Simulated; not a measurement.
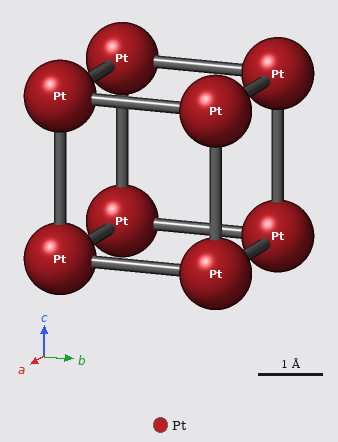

**Figure 1.** The starting structure (ball-and-stick view of the cell of the calculation, seen slightly off an axis). An atom can appear more than once, as a periodic image. Near neighbours in the periodic cell (some may lie outside the picture): Pt has 6 Pt at 2.63 Å.

**Pt: geometry relaxation**

Pt (Pm-3m, 1 atom in the cell), computed with DFT, PBE, plane waves, PAW, PAW set soft_1, no spin polarisation.

The structure was built on a prototype by a generator; it need not be a known phase.

The input
```yaml
crystal:
  lattice:
    - [2.62842468, 0.0, 0.0]
    - [0.0, 2.62842468, 0.0]
    - [0.0, 0.0, 2.62842468]
  atoms:
    - { symbol: Pt, position: [0.0, 0.0, 0.0] }
kpoints:
  mp_grid: { grid: [12, 12, 12] }
scf:
  occupations: { method: fermi_dirac, width: 0.08 }
  lower_state_search: "off"
hamiltonian:
  xc: pbe
  pseudopotentials: { kind: paw, paw: { folder: soft_1 } }
output:
  forces: true
  stress: true
  write_density: true
  write_potential: true
  elf: true
  volumetric_format: npy
relax:
  f_tol: 0.005
  max_steps: 80
  cell: {}
```

Run on 1 thread of Arm Neoverse V1, 24 GiB of memory available, shared host.

Launch command:
```bash
dft run input.yaml --threads 1 --pin off --max-ram 2048MiB --backend cpu --events-out ev --progress --plain --runs-dir out
```

Log
```
Engine: dft, aarch64-unknown-linux-gnu
Pseudopotentials: kind: paw
Pseudopotential: Pt, paw, valence charge 18, recommended cutoff 420 eV (normal), [file]
Functional definition: PBE
  parameter kappa = 0.804
  parameter beta = 0.06672455060314922
  exchange = pbe_x(kappa = kappa, mu = beta*pi^2/3)
  correlation = pbe_c(beta = beta)
Crystal: 1 atoms, lattice volume = 18.159 Å³
Basis set: ecut = 420 eV, 365 PW (Γ), exchange–correlation on 36×36×36 points (8 copies of the dense FFT grid, shifted against one another)
Bands: 13, of which v1, the nominal top of the filled ones, is band 9 counted from 1 (8 counted from 0)
Symmetry: 48 space group operations
Space group: Pm-3m (ITA 221), of the structure as read, at distance tolerance 2.6e-5 Å
k-points: 84 of 1728
Non-local potential: Pt, projectors of the file, l = 0: 3, l = 1: 2, l = 2: 2, l = 3: 1
PAW form: soft (Blöchl's): semilocal exchange-correlation on the pseudo side does not see the compensation charge
PAW one-centre angular grid: Pt, 590 points (default); XC on 64 Gauss nodes
Initial density: superposition of atomic densities (chi_scale 0.1, normalization cell)
Initial wavefunctions: pseudopotential atomic-orbital guess
Functional: x = pbe(κ = 0.804, μ = 0.2195149727645171), c = pbe(β = 0.06672455060314922)
SCF iter   1: F=—  HF=-12524.583033 eV  |F-HF|=—  |Δ(HF+E_count)|=         —  Δρ=7.69e-2  dr2=1.04e0  ethr=3.10e-3  ⟨swp⟩=4.7  Hψ=5592  notcnv=0
preconditioner: auto → none  [metal: Δε(μ)=0.065 eV  Ē_g=12.576 eV  σ=0.080 eV  W_gap=0.20  n_scr=6 (ndim 8)  ℏωp=27.6 eV  f_vac=0.000  D(μ)=1.25/eV (n_scr^D=18)  sad-step TF]
SCF iter   2: F=—  HF=-12524.311717 eV  |F-HF|=—  |Δ(HF+E_count)|=   2.71e-1  Δρ=3.26e-2  dr2=1.65e-1  ethr=3.10e-3  ⟨swp⟩=2.0  Hψ=2090  notcnv=0  defer=4
SCF iter   3: F=—  HF=-12524.272603 eV  |F-HF|=—  |Δ(HF+E_count)|=   3.91e-2  Δρ=5.32e-3  dr2=1.65e-3  ethr=9.17e-4  ⟨swp⟩=2.1  Hψ=1740  notcnv=0  defer=4
SCF iter   4: F=—  HF=-12524.273726 eV  |F-HF|=—  |Δ(HF+E_count)|=   1.12e-3  Δρ=2.62e-4  dr2=8.22e-6  ethr=9.18e-6  ⟨swp⟩=2.5  Hψ=1860  notcnv=0  defer=4
SCF iter   5: F=—  HF=-12524.273690 eV  |F-HF|=—  |Δ(HF+E_count)|=   3.57e-5  Δρ=1.00e-4  dr2=1.54e-6  ethr=4.57e-8  ⟨swp⟩=2.0  Hψ=1835  notcnv=0  defer=4
SCF iter   6: F=-12524.273690 eV  HF=-12524.273690 eV  |F-HF|=1.37e-8  |Δ(HF+E_count)|=   4.60e-7  Δρ=1.22e-5  dr2=1.91e-8  ethr=5.56e-10  ⟨swp⟩=5.5  Hψ=6232  notcnv=0
SCF 1 converged in 6 iterations: F = -12524.273690 eV  dr2 = 1.91e-8
  greatest PAW one-centre occupation: 1.000 electrons in one spin orbital (limit 2), on the Pt atom at site 0 (counted from 0), in its partial waves of l = 0
relax step   1: F+E_penalty+E_count = -12524.27368969 eV  Δ(F+E_penalty+E_count) = +0.000e0 eV  max|allowed force component| = 0.000e0 eV/Å  Δτ_max = 0.0000 Å  P = -0.759 GPa  Ω = 18.159 Å³  (6 SCF iters, dr2 threshold 1.00e-7 eV, accepted)
Crystal: 1 atoms, lattice volume = 17.997 Å³
Initial density: handed on by an earlier stage of this run
Initial wavefunctions: those handed on with the density
iter 1 solved again at ethr=1.49e-7 eV; its pass at ethr=3.10e-3 eV (dr2=2.69e-5 eV) is discarded
SCF iter   1: F=—  HF=-12524.273742 eV  |F-HF|=—  |Δ(HF+E_count)|=         —  Δρ=5.68e-4  dr2=3.97e-5  ethr=1.49e-7  ⟨swp⟩=2.0  Hψ=7306  notcnv=0
preconditioner: auto → none  [metal: Δε(μ)=0.031 eV  Ē_g=13.033 eV  σ=0.080 eV  W_gap=0.10  n_scr=6 (ndim 8)  ℏωp=27.7 eV  f_vac=0.000  D(μ)=1.31/eV (n_scr^D=18)]
SCF iter   2: F=—  HF=-12524.273702 eV  |F-HF|=—  |Δ(HF+E_count)|=   4.01e-5  Δρ=2.81e-4  dr2=5.37e-6  ethr=1.49e-7  ⟨swp⟩=2.0  Hψ=1486  notcnv=0
SCF iter   3: F=—  HF=-12524.273702 eV  |F-HF|=—  |Δ(HF+E_count)|=   1.17e-8  Δρ=1.13e-4  dr2=8.70e-7  ethr=2.99e-8  ⟨swp⟩=2.7  Hψ=1846  notcnv=0
SCF iter   4: F=-12524.273702 eV  HF=-12524.273702 eV  |F-HF|=4.50e-9  |Δ(HF+E_count)|=   2.99e-7  Δρ=9.01e-6  dr2=5.85e-9  ethr=5.56e-10  ⟨swp⟩=5.4  Hψ=5995  notcnv=0
SCF 2 converged in 4 iterations: F = -12524.273702 eV  dr2 = 5.85e-9
relax step   2: F+E_penalty+E_count = -12524.27370190 eV  Δ(F+E_penalty+E_count) = -1.222e-5 eV  max|allowed force component| = 0.000e0 eV/Å  Δτ_max = 0.0000 Å  P = +0.911 GPa  Ω = 17.997 Å³  energy of the carried Pulay correction = +8.121e-5 eV  (4 SCF iters, dr2 threshold 1.00e-7 eV, rejected (line search))
Crystal: 1 atoms, lattice volume = 18.085 Å³
iter 1 solved again at ethr=4.00e-8 eV; its pass at ethr=3.10e-3 eV (dr2=7.19e-6 eV) is discarded
SCF iter   1: F=—  HF=-12524.273938 eV  |F-HF|=—  |Δ(HF+E_count)|=         —  Δρ=3.09e-4  dr2=1.22e-5  ethr=4.00e-8  ⟨swp⟩=2.0  Hψ=7074  notcnv=0
preconditioner: auto → none  [metal: Δε(μ)=0.012 eV  Ē_g=12.962 eV  σ=0.080 eV  W_gap=0.04  n_scr=6 (ndim 8)  ℏωp=27.6 eV  f_vac=0.000  D(μ)=1.32/eV (n_scr^D=18)]
SCF iter   2: F=—  HF=-12524.273901 eV  |F-HF|=—  |Δ(HF+E_count)|=   3.64e-5  Δρ=1.52e-4  dr2=1.62e-6  ethr=4.00e-8  ⟨swp⟩=2.0  Hψ=1507  notcnv=0
SCF iter   3: F=—  HF=-12524.273904 eV  |F-HF|=—  |Δ(HF+E_count)|=   3.16e-6  Δρ=6.13e-5  dr2=2.58e-7  ethr=9.02e-9  ⟨swp⟩=2.8  Hψ=1865  notcnv=0
SCF iter   4: F=—  HF=-12524.273905 eV  |F-HF|=—  |Δ(HF+E_count)|=   7.33e-8  Δρ=4.64e-6  dr2=1.58e-9  ethr=1.44e-9  ⟨swp⟩=2.1  Hψ=1478  notcnv=0
SCF iter   5: F=—  HF=-12524.273905 eV  |F-HF|=—  |Δ(HF+E_count)|=   1.80e-9  Δρ=4.72e-7  dr2=1.22e-11  ethr=8.78e-12  ⟨swp⟩=2.7  Hψ=1812  notcnv=0
SCF iter   6: F=-12524.273905 eV  HF=-12524.273905 eV  |F-HF|=3.64e-12  |Δ(HF+E_count)|=  7.28e-12  Δρ=4.01e-8  dr2=7.91e-14  ethr=1.00e-12  ⟨swp⟩=4.8  Hψ=3909  notcnv=0
SCF 3 converged in 6 iterations: F = -12524.273905 eV  dr2 = 7.91e-14
relax step   3: F+E_penalty+E_count = -12524.27390451 eV  Δ(F+E_penalty+E_count) = -2.148e-4 eV  max|allowed force component| = 0.000e0 eV/Å  Δτ_max = 0.0000 Å  P = -0.008 GPa  Ω = 18.085 Å³  energy of the carried Pulay correction = +3.699e-5 eV  (6 SCF iters, accepted)
Initial wavefunctions: pseudopotential atomic-orbital guess (no wavefunctions were taken with the density)
iter 1 solved again at ethr=9.02e-9 eV; its pass at ethr=3.10e-3 eV (dr2=1.62e-6 eV) is discarded
SCF iter   1: F=—  HF=-12524.273907 eV  |F-HF|=—  |Δ(HF+E_count)|=         —  Δρ=1.16e-5  dr2=4.58e-9  ethr=9.02e-9  ⟨swp⟩=3.2  Hψ=8953  notcnv=0
preconditioner: auto → none  [metal: Δε(μ)=0.010 eV  Ē_g=12.961 eV  σ=0.080 eV  W_gap=0.03  n_scr=6 (ndim 8)  ℏωp=27.6 eV  f_vac=0.000  D(μ)=1.32/eV (n_scr^D=18)]
SCF iter   2: F=—  HF=-12524.273871 eV  |F-HF|=—  |Δ(HF+E_count)|=   3.60e-5  Δρ=5.78e-6  dr2=1.01e-9  ethr=2.55e-11  ⟨swp⟩=2.0  Hψ=1837  notcnv=0
SCF iter   3: F=—  HF=-12524.273871 eV  |F-HF|=—  |Δ(HF+E_count)|=  9.20e-10  Δρ=1.45e-6  dr2=2.73e-10  ethr=5.59e-12  ⟨swp⟩=2.0  Hψ=1449  notcnv=0
SCF iter   4: F=-12524.273871 eV  HF=-12524.273871 eV  |F-HF|=3.64e-12  |Δ(HF+E_count)|=  1.82e-11  Δρ=2.74e-7  dr2=2.89e-12  ethr=1.00e-12  ⟨swp⟩=3.6  Hψ=4742  notcnv=0
SCF 4 converged in 4 iterations: F = -12524.273871 eV  dr2 = 2.89e-12
relax step   4: F+E_penalty+E_count = -12524.27387072 eV  Δ(F+E_penalty+E_count) = +3.379e-5 eV  max|allowed force component| = 0.000e0 eV/Å  Δτ_max = 0.0000 Å  P = -0.006 GPa  Ω = 18.085 Å³  stress off target by 5.52e-3 GPa  SCF on the basis re-selected at this cell (its energy is not comparable with the rows above)  (4 SCF iters)
```

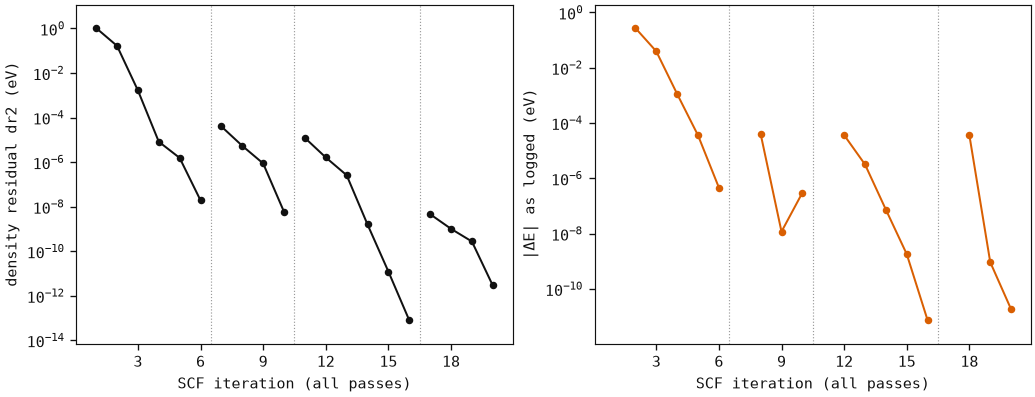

**Figure 2.** Convergence of the self-consistent field: density residual dr2 and size of the energy change against the SCF iteration. The dotted lines part the SCF passes of the relaxation: geometry steps, rejected trials and re-solves on a re-selected basis. The passes take 6, 4, 6 and 4 iterations.

```
basis re-selected at this cell: Δ(F+E_penalty+E_count) = +3.379e-5 eV, ΔP = +0.003 GPa vs the last step (what re-selecting the basis moved, of the pressure what is left beyond the Pulay correction that the steps carried, after the strain that the cell walked since its last selection, with what the two solves' SCF thresholds leave and, on support functions, any second-order correction that the steps lacked; it is no measure of the basis error at this ecutwfc). This SCF's stress stands 5.52e-3 GPa from its target on what of the cell is left free (relax.cell.stress_tol is 5.00e-2 GPa) and its largest allowed force component is 0.00e0 eV/Å (relax.f_tol is 5.00e-3 eV/Å): within both
SCF converged after 4 iterations
Free energy (F): -12524.273871 eV
Harris-Foulkes:  -12524.273871 eV  (|F-HF|=3.64e-12)
Internal energy: -12524.245789 eV  (E = F + TS)
E sigma→0 (E₀):  -12524.259830 eV
Entropy (-TS):   -0.028081 eV (-28.081 meV/atom)
Fermi energy:    18.247663 eV
--- Per-component energies (eV) ---
  E_band       = -210.433908
  E_kinetic    = 596.537547
  E_local      = -1752.827028  (includes V_loc(G=0)·N_el)
  E_nonlocal   = 204.166255
  E_hartree    = 665.387231
  E_xc         = -231.649230
  E_vxc        = -270.407562  (∫ρ·V_xc dr)
  E_paw        = -9484.313703  (= ΣΔE_a)
  E_vpaw       = -318.678713  (= ΣTr[D̂ρ^β])
  E_aug_tail   = 0.001140  (compensation charges beyond the density's cutoff)
  E_ewald      = -2521.548002
  E_smearing   = -0.028081  (= −TS)
  E_closure    = 0.000000  (closes the sum)
  Σ components = -12524.273871   (vs F -12524.273871, Δ=0.00e0)
--- Forces (eV/Å), atoms counted from 1 ---
  atom   1  Pt     0.00000000     0.00000000    -0.00000000
  max |Σ_I F_I| component: 2.79e-31 eV/Å
--- Stress (GPa, compression-positive) ---
       -0.005517       0.000000      -0.000000
        0.000000      -0.005517      -0.000000
       -0.000000       0.000000      -0.005517
  P = ⅓ Tr σ = -0.0055 GPa (-0.055 kbar)
--- Band table (eV; the first three rows and the last of 84) ---
  k-point 0: bands = ["-79.8340", "-33.7654", "-33.7654", "-33.7654", "9.9173", "12.6797", "12.6797", "18.5816", "18.5816", "18.5816", "33.4601", "33.4601", "33.4601"]
  k-point 1: bands = ["-79.8324", "-33.7962", "-33.7629", "-33.7629", "10.1119", "12.7156", "12.8545", "18.4081", "18.4081", "18.5953", "32.1611", "33.8039", "33.8039"]
  k-point 2: bands = ["-79.8279", "-33.8798", "-33.7561", "-33.7561", "10.6296", "12.8153", "13.4035", "17.9632", "17.9632", "18.6327", "29.7890", "34.7401", "34.7401"]
  k-point 83: bands = ["-79.7620", "-34.1200", "-34.1200", "-34.1200", "13.5103", "13.5103", "13.5103", "20.3413", "20.3413", "28.2889", "28.2889", "28.2889", "28.2941"]
--- Relaxed structure (3 steps of the walk, 2 accepted, 1 SCFs on fresh bases) ---
  F+E_penalty+E_count = -12524.27387072 eV   max|allowed force component| = 0.000e0 eV/Å   (the final SCF, on the basis selected at the relaxed cell)
  cell:  # Å, volume = 18.0848 Å³
    - [2.624849736355517, 0.0, 2.5679065925163143e-34]
    - [0.0, 2.624849736355517, 0.0]
    - [2.5679065925163143e-34, 0.0, 2.624849736355517]
  atoms:
    - { symbol: Pt, position: [0.0, 0.0, 0.0] }
```

File rho_z.tsv
```
# z_ang	rho[e/angstrom^3]
# format = dft-planar-average/11
# lattice	2.624849736	0.000000000	0.000000000
# lattice	0.000000000	2.624849736	0.000000000
# lattice	0.000000000	0.000000000	2.624849736
# sites	1
# site	78	0.000000000	0.000000000	0.000000000
0.000000	2.244587e0
0.145825	2.143097e0
0.291650	1.849316e0
0.437475	1.414201e0
0.583300	9.480301e-1
0.729125	5.762439e-1
0.874950	3.579936e-1
1.020775	2.518404e-1
1.166600	2.012700e-1
1.312425	1.870414e-1
1.458250	2.012700e-1
1.604075	2.518404e-1
1.749900	3.579936e-1
1.895725	5.762439e-1
2.041550	9.480301e-1
2.187375	1.414201e0
2.333200	1.849316e0
2.479025	2.143097e0
```

File v_z.tsv
```
# z_ang	v_es[eV]	v_tot[eV]
# format = dft-planar-average/11
# xc	pbe
# density_cutoff_ev	1680
# datasets	Pt=:simpson_from_first_knot:soft
# lattice	2.624849736	0.000000000	0.000000000
# lattice	0.000000000	2.624849736	0.000000000
# lattice	0.000000000	0.000000000	2.624849736
# sites	1
# site	78	0.000000000	0.000000000	0.000000000
0.000000	-3.846235e0	-2.017975e1
0.145825	-3.030894e0	-1.917127e1
0.291650	-6.727225e-1	-1.622437e1
0.437475	3.005533e0	-1.154950e1
0.583300	7.652118e0	-5.590750e0
0.729125	1.258665e1	7.920549e-1
0.874950	1.673025e1	6.269508e0
1.020775	1.924936e1	9.786548e0
1.166600	2.042262e1	1.137504e1
1.312425	2.079153e1	1.175798e1
1.458250	2.042262e1	1.137504e1
1.604075	1.924936e1	9.786548e0
1.749900	1.673025e1	6.269508e0
1.895725	1.258665e1	7.920549e-1
2.041550	7.652118e0	-5.590750e0
2.187375	3.005533e0	-1.154950e1
2.333200	-6.727225e-1	-1.622437e1
2.479025	-3.030894e0	-1.917127e1
```

Trajectory as extended XYZ (Å, eV, eV/Å), 4 frames, from step=1 to step=4
```
1
Lattice="2.6284 0.0000 0.0000 0.0000 2.6284 0.0000 0.0000 0.0000 2.6284" Properties=species:S:1:pos:R:3:forces:R:3 step=1 energy=-12524.27369 pressure_GPa=-0.76
Pt    0.0000    0.0000    0.0000    0.0000   0.0000   0.0000
1
Lattice="2.6206 0.0000 0.0000 0.0000 2.6206 0.0000 0.0000 0.0000 2.6206" Properties=species:S:1:pos:R:3:forces:R:3 step=2 energy=-12524.27370 pressure_GPa=0.91 accepted=F
Pt    0.0000    0.0000    0.0000    0.0000   0.0000   0.0000
1
Lattice="2.6248 0.0000 0.0000 0.0000 2.6248 0.0000 0.0000 0.0000 2.6248" Properties=species:S:1:pos:R:3:forces:R:3 step=3 energy=-12524.27391 pressure_GPa=-0.01
Pt    0.0000    0.0000    0.0000    0.0000   0.0000   0.0000
1
Lattice="2.6248 0.0000 0.0000 0.0000 2.6248 0.0000 0.0000 0.0000 2.6248" Properties=species:S:1:pos:R:3:forces:R:3 step=4 energy=-12524.27387 pressure_GPa=-0.01
Pt    0.0000    0.0000    0.0000    0.0000   0.0000   0.0000
```

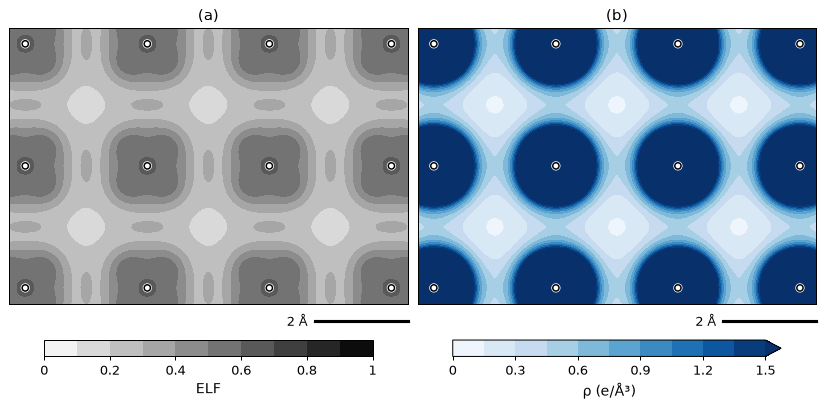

**Figure 3.** (a) ELF; (b) valence pseudo-density on the (001) plane of the conventional cell. Circles mark the nuclei in the plane (Pt). The section cuts through Pt sites. Pt–Pt (2.62 Å): the density is about 0.47 e/Å³ at the midpoint; the ELF is about 0.30 at the midpoint; no shared electron pair. Away from the nuclei the density in this plane falls to 0.14 e/Å³ at its lowest. The strong features right at Pt lie inside the PAW spheres (semicore, d or f shells) and say nothing about bonding. Core electrons are frozen (PAW), so the fields are smoothed inside the atomic spheres.

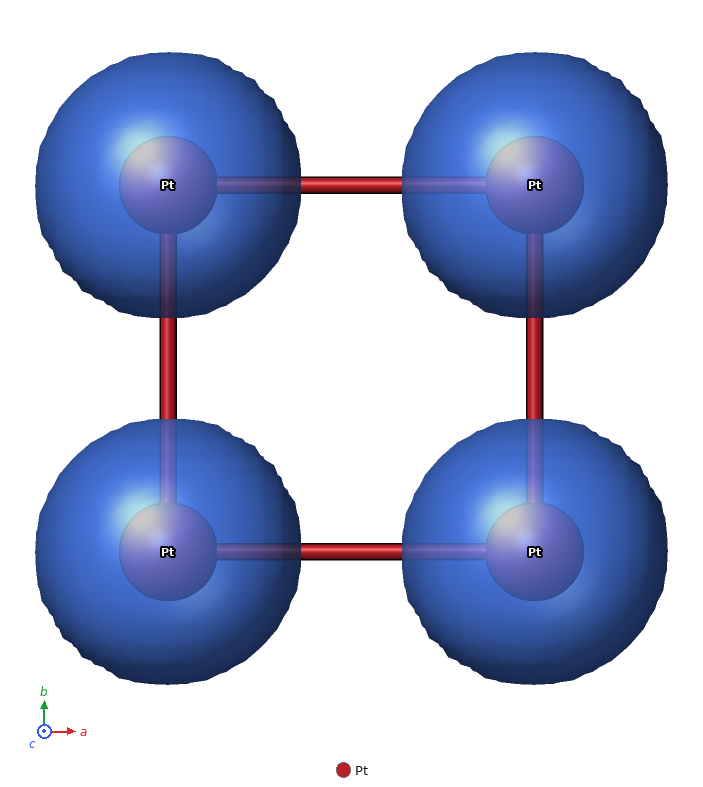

**Figure 4.** Isosurface of the valence charge density (pseudo) at 1 e/Å³ (blue), seen along the c axis. Sticks mark near contacts. The outline is the cell set on symmetry axes. At this value the density breaks into separate islands; it holds about 75 % of the electrons treated as valence (semicore included). It is pinched off along the Pt–Pt (2.62 Å) contacts. On the grid the lowest density along these lines, outside the cores, is 0.47 e/Å³ (Pt–Pt, 2.62 Å).

Results in brief

| quantity | value |
| --- | --- |
| outcome | converged |
| space group (tolerance 0.01 Å) | Pm-3m (221) |
| electrons treated | 18 |
| free energy | −12524.2739 eV |
| Fermi energy | 18.248 eV |
| pressure | −0.01 GPa |
| final volume | 18.08 Å³ |
| largest force (length of the vector) at the end | under 0.001 eV/Å |
| final cell | a = 2.625 Å, b = 2.625 Å, c = 2.625 Å, α = 90.00°, β = 90.00°, γ = 90.00° |
| wall time | 4.8 s |
| peak memory | 0.28 GiB |

Remarks

Settings chosen away from the usual ones: scf.lower_state_search = "off". Spin–orbit coupling is left out, which matters for Pt.
